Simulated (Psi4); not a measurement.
## Single-point calculation, with input and output: SnNH3S2

System: SnNH3S2, SMILES [NH2][SnH]1[S][S]1.
Method: MP2/def2-SVPD, RHF, core potentials def2 (Psi4 1.11).

The geometry comes from this level: PBE0-D4/def2-TZVP.

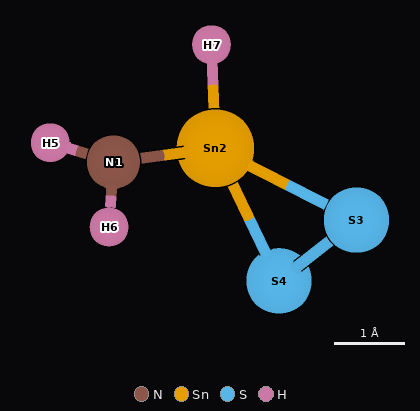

The structure as given in the input (ball-and-stick view, seen at a tilt; atoms are numbered from 1 in the order of the input). Sticks mark near contacts. Bond lengths as drawn: H–N 1.01 Å, H–Sn 1.69 Å, N–Sn 2.00 Å, S–S 2.18 Å and S–Sn 2.36 to 2.38 Å.

**Summary**

- outcome: converged
- total energy: −1064.900704 hartree
- SCF energy: −1064.327083 hartree
- MP2 energy: −1064.900704 hartree
- correlation energy: −0.573621 hartree
- basis functions: 130
- HOMO of the SCF reference: −8.78 eV
- LUMO of the SCF reference: 1.19 eV
- hardware: 1 thread of Intel Xeon @ 2.50GHz (Skylake/Cascade Lake), 64 GiB of memory available, shared host
- wall time: 5.4 s
- peak memory: 0.28 GiB

**Input (job.py)**
```python
import psi4

psi4.set_memory(1600000000)
psi4.set_num_threads(1)
psi4.set_output_file('output.dat', False)

molecule = psi4.geometry("""
0 1
N     -0.858900     1.180400     0.033200
Sn     0.658800    -0.125900     0.009600
S      0.436900    -1.947300     1.490200
S      0.292300    -2.381600    -0.639300
H     -0.847300     1.845800    -0.729000
H     -1.763700     0.727200     0.057900
H      2.143100     0.633400    -0.268300
symmetry c1
""")

psi4.set_options({
    'basis': 'def2-SVPD',
    'scf_type': 'df',
    'num_frozen_docc': 15,
    'scf_initial_accelerator': 'none',
})

E = psi4.energy("mp2")
print(f'total energy {E:.8f} hartree = {E * 27.211386:.5f} eV')
```

Launch command:
```bash
python job.py
```

**Log**
```
Psi4 1.11 release

   => Loading Basis Set <=

    Name: DEF2-SVPD
    Role: ORBITAL
    Keyword: BASIS

    !!!  WARNING: ECP capability is in beta. Please check occupations closely.  !!!

         ---------------------------------------------------------
                                   SCF
                              RHF Reference
                        1 Threads,   1525 MiB Core
         ---------------------------------------------------------

  ==> Geometry <==

    Molecular point group: c1
    Full point group: C1

    Geometry (in Angstrom), charge = 0, multiplicity = 1:

       Center              X                  Y                   Z               Mass
    ------------   -----------------  -----------------  -----------------  -----------------
         N           -1.305982738553     1.846188525785    -0.105565600934    14.003074004430
         SN           0.211717261447     0.539888525785    -0.129165600934   119.902201630000
         S           -0.010182738553    -1.281511474215     1.351434399066    31.972071174400
         S           -0.154782738553    -1.715811474215    -0.778065600934    31.972071174400
         H           -1.294382738553     2.511588525785    -0.867765600934     1.007825032230
         H           -2.210782738553     1.392988525785    -0.080865600934     1.007825032230
         H            1.696017261447     1.299188525785    -0.407065600934     1.007825032230

  Running in c1 symmetry.

  Rotational constants: A =      0.14678  B =      0.05952  C =      0.05246 [cm^-1]
  Rotational constants: A =   4400.36074  B =   1784.42599  C =   1572.72976 [MHz]
  Nuclear repulsion =  330.063632817163239

  Charge       = 0
  Multiplicity = 1
  Electrons    = 64
  Nalpha       = 32
  Nbeta        = 32

  ==> Algorithm <==

  SCF Algorithm Type is DF.
  DIIS enabled.
  MOM disabled.
  Fractional occupation disabled.
  Guess Type is SAD.
  Energy threshold   = 1.00e-08
  Density threshold  = 1.00e-08
  Integral threshold = 1.00e-12

  ==> Primary Basis <==

  Basis Set: DEF2-SVPD
    Blend: DEF2-SVPD
    Number of shells: 54
    Number of basis functions: 130
    Number of Cartesian functions: 139
    Spherical Harmonics?: true
    Max angular momentum: 2

  Core potential: DEF2-SVPD
    Number of shells: 4
    Number of ECP primitives: 18
    Number of ECP core electrons: 28
    Max angular momentum: 3

   => Loading Basis Set <=

    Name: (DEF2-SVPD AUX)
    Role: JKFIT
    Keyword: DF_BASIS_SCF

  ==> Integral Setup <==

  DFHelper Memory: AOs need 0.082 GiB; user supplied 1.118 GiB.
  SCF_SUBTYPE=INCORE selected. In-core MEM_DF algorithm will be used.
  Using in-core AOs.

  ==> MemDFJK: Density-Fitted J/K Matrices <==

    J tasked:                   Yes
    K tasked:                   Yes
    wK tasked:                   No
    Memory [MiB]:              1144
    Algorithm:                 Core
    Schwarz Cutoff:           1E-12
    Mask sparsity (%):       1.7633
    Fitting Condition:        1E-10

   => Auxiliary Basis Set <=

  Basis Set: (DEF2-SVPD AUX)
    Blend: DEF2-UNIVERSAL-JKFIT
    Number of shells: 165
    Number of basis functions: 605
    Number of Cartesian functions: 772
    Spherical Harmonics?: true
    Max angular momentum: 5

  Minimum eigenvalue in the overlap matrix is 4.1633519769E-04.
  Reciprocal condition number of the overlap matrix is 5.3642609076E-05.
    Using symmetric orthogonalization.

  ==> Pre-Iterations <==

  SCF Guess: Superposition of Atomic Densities via on-the-fly atomic UHF (no occupation information).

   -------------------------
    Irrep   Nso     Nmo
   -------------------------
     A        130     130
   -------------------------
    Total     130     130
   -------------------------

  ==> Iterations <==

                           Total Energy        Delta E     RMS |[F,P]|

   @DF-RHF iter SAD: -1062.82532324895737   -1.06283e+03   0.00000e+00
   @DF-RHF iter   1: -1064.17929012115951   -1.35397e+00   4.15475e-03 DIIS
   @DF-RHF iter   2: -1064.28100179368812   -1.01712e-01   2.41457e-03 DIIS
   @DF-RHF iter   3: -1064.32560999353586   -4.46082e-02   3.00082e-04 DIIS
   @DF-RHF iter   4: -1064.32685008730846   -1.24009e-03   1.11229e-04 DIIS
   @DF-RHF iter   5: -1064.32706109993478   -2.11013e-04   2.68994e-05 DIIS
   @DF-RHF iter   6: -1064.32707974869481   -1.86488e-05   9.28347e-06 DIIS
   @DF-RHF iter   7: -1064.32708241060891   -2.66191e-06   3.25627e-06 DIIS
   @DF-RHF iter   8: -1064.32708274149468   -3.30886e-07   1.32542e-06 DIIS
   @DF-RHF iter   9: -1064.32708280263523   -6.11406e-08   4.19735e-07 DIIS
   @DF-RHF iter  10: -1064.32708281158239   -8.94715e-09   1.83172e-07 DIIS
   @DF-RHF iter  11: -1064.32708281316764   -1.58525e-09   8.13096e-08 DIIS
   @DF-RHF iter  12: -1064.32708281359078   -4.23142e-10   2.85831e-08 DIIS
   @DF-RHF iter  13: -1064.32708281365331   -6.25278e-11   1.17097e-08 DIIS
   @DF-RHF iter  14: -1064.32708281366126   -7.95808e-12   4.57734e-09 DIIS
  Energy and wave function converged.

  ==> Post-Iterations <==

    Orbital Energies [Eh]
    ---------------------

    Doubly Occupied:

       1A    -91.937148     2A    -91.936502     3A    -15.579612
       4A     -8.968115     5A     -8.967291     6A     -6.655560
       7A     -6.654753     8A     -6.653811     9A     -6.652950
      10A     -6.651412    11A     -6.650611    12A     -5.920663
      13A     -4.112140    14A     -4.111073    15A     -4.108279
      16A     -1.384627    17A     -1.381776    18A     -1.379977
      19A     -1.377457    20A     -1.373924    21A     -1.126439
      22A     -1.017440    23A     -0.815416    24A     -0.674258
      25A     -0.668187    26A     -0.535420    27A     -0.497592
      28A     -0.457169    29A     -0.444651    30A     -0.426297
      31A     -0.363897    32A     -0.322560

    Virtual:

      33A      0.043554    34A      0.055690    35A      0.065432
      36A      0.074932    37A      0.092006    38A      0.118778
      39A      0.120599    40A      0.124870    41A      0.135887
      42A      0.146494    43A      0.156871    44A      0.157811
      45A      0.174776    46A      0.189769    47A      0.198090
      48A      0.206153    49A      0.209797    50A      0.219769
      51A      0.248447    52A      0.268759    53A      0.272087
      54A      0.301374    55A      0.307857    56A      0.309586
      57A      0.328115    58A      0.336193    59A      0.347048
      60A      0.357260    61A      0.375287    62A      0.386453
      63A      0.400448    64A      0.417780    65A      0.423298
      66A      0.436546    67A      0.449258    68A      0.452937
      69A      0.458318    70A      0.475736    71A      0.480368
      72A      0.500196    73A      0.511523    74A      0.533115
      75A      0.556423    76A      0.567885    77A      0.598171
      78A      0.608079    79A      0.631150    80A      0.669576
      81A      0.715554    82A      0.760602    83A      0.766850
      84A      0.793060    85A      0.829328    86A      0.877910
      87A      0.903723    88A      0.915150    89A      0.930805
      90A      0.961586    91A      1.011206    92A      1.063454
      93A      1.088522    94A      1.102011    95A      1.128376
      96A      1.143869    97A      1.152087    98A      1.156977
      99A      1.212263   100A      1.216487   101A      1.229157
     102A      1.233908   103A      1.277616   104A      1.297469
     105A      1.312781   106A      1.388217   107A      1.444603
     108A      1.561568   109A      1.612081   110A      1.645103
     111A      1.666916   112A      1.688458   113A      1.935946
     114A      1.950617   115A      2.050054   116A      2.098011
     117A      2.159260   118A      2.202972   119A      2.245453
     120A      2.462044   121A      2.547268   122A      2.923578
     123A      2.972005   124A      3.118301   125A      3.543792
     126A      3.885218   127A     15.601193   128A     16.416707
     129A     16.821522   130A     52.875195

    Final Occupation by Irrep:
              A
    DOCC [    32 ]
    NA   [    32 ]
    NB   [    32 ]

  @DF-RHF Final Energy: -1064.32708281366126

   => Energetics <=

    Nuclear Repulsion Energy =            330.0636328171632385
    One-Electron Energy =               -2209.1674154807860759
    Two-Electron Energy =                 814.7766998499616875
    Total Energy =                      -1064.3270828136612636

Computation Completed

Properties will be evaluated at   0.000000,   0.000000,   0.000000 [a0]

Properties computed using the SCF density matrix

 Multipole Moments:

 ------------------------------------------------------------------------------------
     Multipole            Electronic (a.u.)      Nuclear  (a.u.)        Total (a.u.)
 ------------------------------------------------------------------------------------

 L = 1.  Multiply by 2.5417464519 to convert [e a0] to [Debye]
 Dipole X            :         16.9444534          -16.8803476            0.0641058
 Dipole Y            :         35.3887578          -33.9253732            1.4633846
 Dipole Z            :         -8.7186328            8.0079063           -0.7107264
 Magnitude           :                                                    1.6281081

 ------------------------------------------------------------------------------------

	total time  =          3 seconds =       0.05 minutes

  //>>>>>>>>>>>>>>>>>>>>>>>>>>>>>>>>>>>//
  //               DFMP2               //
  //<<<<<<<<<<<<<<<<<<<<<<<<<<<<<<<<<<<//

   => Loading Basis Set <=

    Name: (DEF2-SVPD AUX)
    Role: RIFIT
    Keyword: DF_BASIS_MP2

	 --------------------------------------------------------
	                          DF-MP2
	      2nd-Order Density-Fitted Moller-Plesset Theory
	              RMP2 Wavefunction,   1 Threads

	 --------------------------------------------------------

   => Auxiliary Basis Set <=

  Basis Set: (DEF2-SVPD AUX)
    Blend: DEF2-SVPD-RI
    Number of shells: 129
    Number of basis functions: 419
    Number of Cartesian functions: 501
    Spherical Harmonics?: true
    Max angular momentum: 4

	 --------------------------------------------------------
	                 NBF =   130, NAUX =   419
	 --------------------------------------------------------
	   CLASS    FOCC     OCC    AOCC    AVIR     VIR    FVIR
	   PAIRS      15      32      17      98      98       0
	 --------------------------------------------------------

	-----------------------------------------------------------
	 ==================> DF-MP2 Energies <====================
	-----------------------------------------------------------
	 Reference Energy          =   -1064.3270828136612636 [Eh]
	 Singles Energy            =      -0.0000000000000000 [Eh]
	 Same-Spin Energy          =      -0.1508773357136850 [Eh]
	 Opposite-Spin Energy      =      -0.4227438593845445 [Eh]
	 Correlation Energy        =      -0.5736211950982295 [Eh]
	 Total Energy              =   -1064.9007040087594760 [Eh]
	-----------------------------------------------------------
	 ================> DF-SCS-MP2 Energies <==================
	-----------------------------------------------------------
	 SCS Same-Spin Scale       =       0.3333333333333333 [-]
	 SCS Opposite-Spin Scale   =       1.2000000000000000 [-]
	 SCS Same-Spin Energy      =      -0.0502924452378950 [Eh]
	 SCS Opposite-Spin Energy  =      -0.5072926312614534 [Eh]
	 SCS Correlation Energy    =      -0.5575850764993484 [Eh]
	 SCS Total Energy          =   -1064.8846678901606992 [Eh]
	-----------------------------------------------------------

	total time  =          1 seconds =       0.02 minutes
```

**Standard output**
```
total energy -1064.90070401 hartree = -28977.42411 eV
```

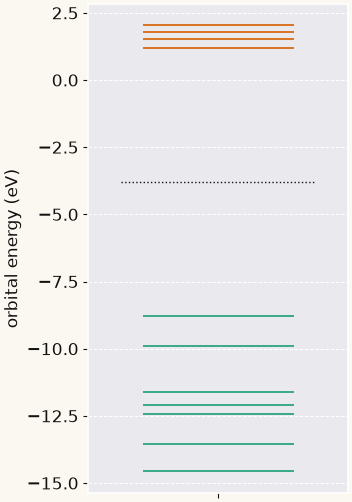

Orbital energies near the frontier (SCF reference); the dotted line parts filled from empty levels, and levels within 0.02 eV of each other stand side by side. Highest filled −8.78 eV, lowest empty 1.19 eV, 9.97 eV apart.
